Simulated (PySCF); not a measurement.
## Excited-state calculation of C₆H₈OSi

The run: excited-state calculation of C₆H₈OSi, SMILES C=C1C=C(O[SiH3])C1=C. Method and program: TDDFT PBE0/def2-SVPD, vertical, gas phase, core orbitals frozen in the response (PySCF 2.14.0).

The geometry comes from this level: GFN2-xTB.

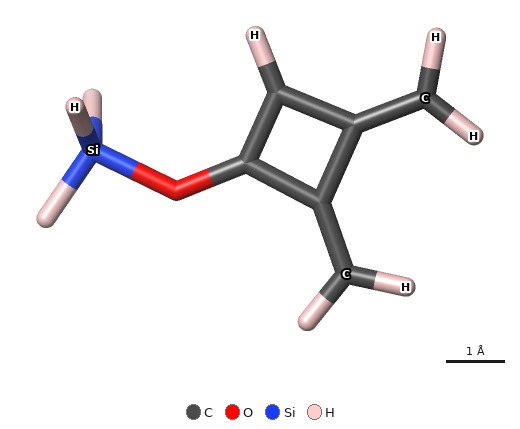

Figure 1. The structure as given in the input (stick view, seen at a tilt). Bond lengths as drawn: C–C 1.32 to 1.50 Å, C–H 1.07 to 1.08 Å, C–O 1.32 Å, H–Si 1.45 to 1.46 Å and O–Si 1.64 Å.

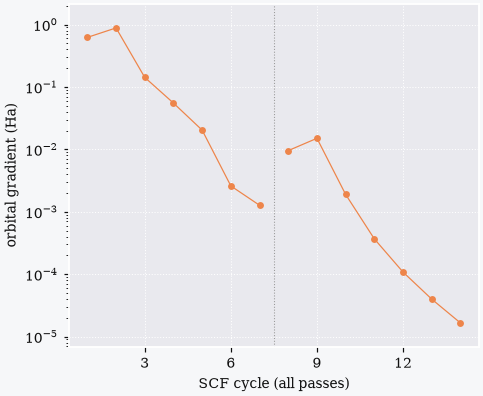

Figure 2. Convergence of the self-consistent field: orbital gradient against the SCF cycle. The dotted line marks the change from a coarse to the final integration grid. The first 7 cycles use a coarse grid, the final grid takes over at cycle 8, and the field converges after 14 cycles in all.

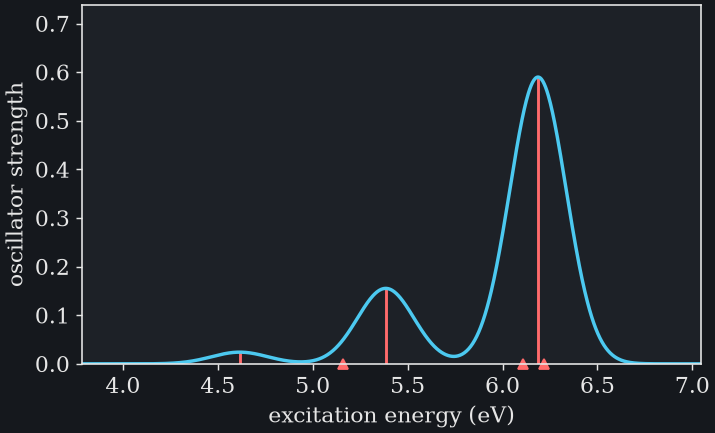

Figure 3. Computed excitations as sticks (degenerate states added up, dark ones marked on the axis), with a Gaussian envelope of 0.35 eV full width at half maximum, scaled to the tallest. Of the 6 states the lowest lies at 4.62 eV (f = 0.024); the strongest line is at 6.19 eV, or 200 nm (f = 0.590).

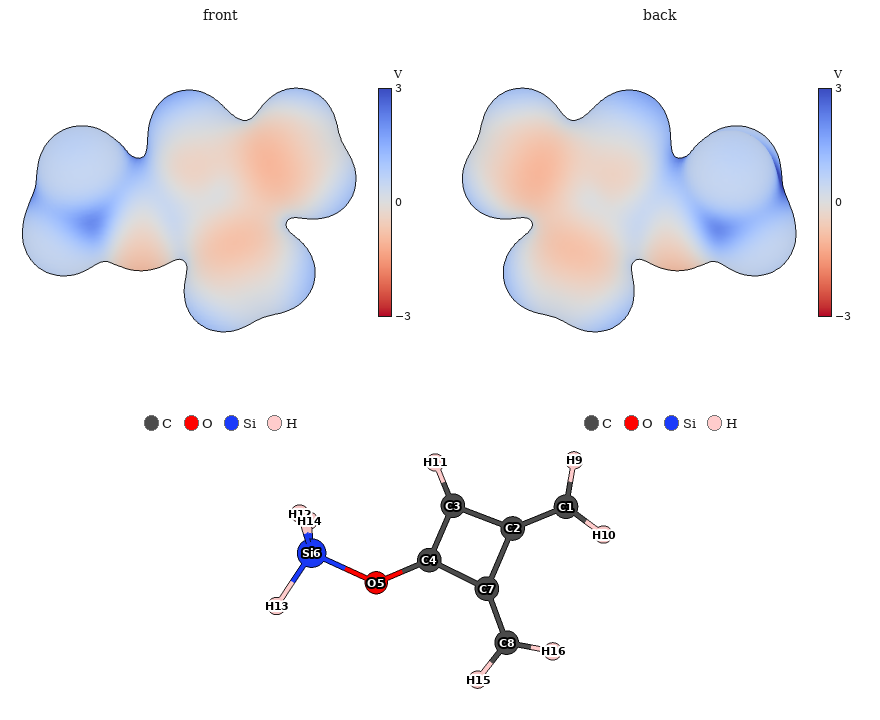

Figure 4. The molecular electrostatic potential painted on the density surface at 0.004 e/bohr³, seen face on and from behind; the colour scale runs from red (negative) to blue (positive). The bare structure is drawn below in the same view. Its dipole moment is 1.80 D.

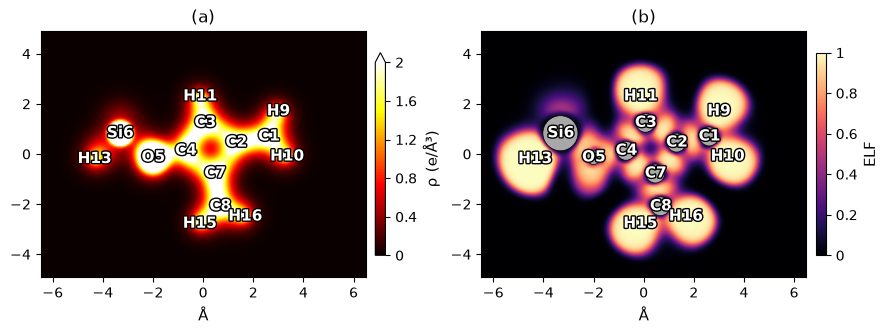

Figure 5. (a) electron density; (b) ELF on the plane of atoms C2, C7 and C4. Grey discs, where drawn, cover atomic cores. C–O (1.32 Å): ρ at the midpoint is about 2.5 e/Å³; the ELF peaks at about 0.90 between the atoms, which marks a polar covalent bond. C–C (1.47 Å): ρ at the midpoint is about 1.8 e/Å³; the ELF peaks at about 0.95 between the atoms, which marks a covalent bond.

The input and output of the run follow.

### The input
```
{"job": {"kind": "uv", "xc": "PBE0", "basis": "def2-SVPD", "nstates": 6, "ntriplets": 2}, "charge": 0, "multiplicity": 1}
C     -2.610857    -1.305749    -0.226228
C     -1.427053    -0.726414    -0.124415
C     -0.027682    -1.158615     0.005694
C      0.421691     0.121218     0.035529
O      1.597619     0.719686     0.138547
Si     3.120166     0.139738     0.282766
C     -0.937999     0.687848    -0.092271
C     -1.476901     1.892161    -0.151557
H     -2.718484    -2.376925    -0.226571
H     -3.512336    -0.724670    -0.312144
H      0.446268    -2.119724     0.055997
H      3.239155    -0.665114     1.498507
H      3.836211     1.403215     0.338510
H      3.456595    -0.683793    -0.878502
H     -0.873198     2.782836    -0.105149
H     -2.540797     2.023246    -0.250124
```

The first line tells a small driver script what to run in PySCF; the rest is the geometry in Å.

Launch command:
```bash
OMP_NUM_THREADS=1 python <driver script> task.json out
```

### The program's output
```
coarse grid: 14192 points
cycle   1  E = -597.1374761158  dE =  1.306e+00  |g| = 6.219e-01  |ddm| = 1.252e+01
cycle   2  E = -597.0628015711  dE =  7.467e-02  |g| = 8.817e-01  |ddm| = 2.697e+00
cycle   3  E = -597.2158215052  dE = -1.530e-01  |g| = 1.422e-01  |ddm| = 1.747e+00
cycle   4  E = -597.2202333144  dE = -4.412e-03  |g| = 5.517e-02  |ddm| = 5.490e-01
cycle   5  E = -597.2209541027  dE = -7.208e-04  |g| = 2.032e-02  |ddm| = 1.290e-01
cycle   6  E = -597.2210584182  dE = -1.043e-04  |g| = 2.593e-03  |ddm| = 4.235e-02
cycle   7  E = -597.2210597783  dE = -1.360e-06  |g| = 1.272e-03  |ddm| = 1.057e-02
final grid: 133360 points
cycle   8  E = -597.3079913335  dE = -2.820e-05  |g| = 9.548e-03  |ddm| = 2.979e-01
cycle   9  E = -597.3079638478  dE =  2.749e-05  |g| = 1.504e-02  |ddm| = 5.194e-02
cycle  10  E = -597.3080105311  dE = -4.668e-05  |g| = 1.895e-03  |ddm| = 3.356e-02
cycle  11  E = -597.3080114251  dE = -8.941e-07  |g| = 3.677e-04  |ddm| = 4.665e-03
cycle  12  E = -597.3080114590  dE = -3.384e-08  |g| = 1.081e-04  |ddm| = 1.134e-03
cycle  13  E = -597.3080114619  dE = -2.921e-09  |g| = 3.983e-05  |ddm| = 5.364e-04
cycle  14  E = -597.3080114622  dE = -3.356e-10  |g| = 1.656e-05  |ddm| = 1.299e-04
converged SCF energy = -597.3080114622

Static polarisability (au): isotropic 105.739, principal 67.046 112.495 137.676

Singlet excitations
state   eV       nm        f      main configurations
  1   4.6154    268.6   0.02411   H->L 0.86, H-1->L 0.09
  2   5.1587    240.3   0.00018   H->L+1 0.98
  3   5.3848    230.2   0.15546   H->L+2 0.50, H-1->L+2 0.23, H-1->L 0.18
  4   6.1094    202.9   0.00027   H->L+3 0.93
  5   6.1870    200.4   0.59009   H-1->L 0.51, H->L+2 0.37
  6   6.2177    199.4   0.00069   H-1->L+1 0.97

Triplet excitations (Tamm-Dancoff, eV): 3.1590 3.7583
```

### Summary

- outcome: converged
- total energy: −597.308011 hartree
- HOMO: −6.30 eV
- LUMO: −0.71 eV
- dipole moment: 1.80 D
- mean polarisability: 105.74 a.u.
- lowest singlet excitation: 4.62 eV
- hardware: 1 CPU thread, shared host
- wall time: 44 s
- peak memory: 1 GiB

Hardware used: one thread of Arm Neoverse V1. The machine was shared with other jobs.
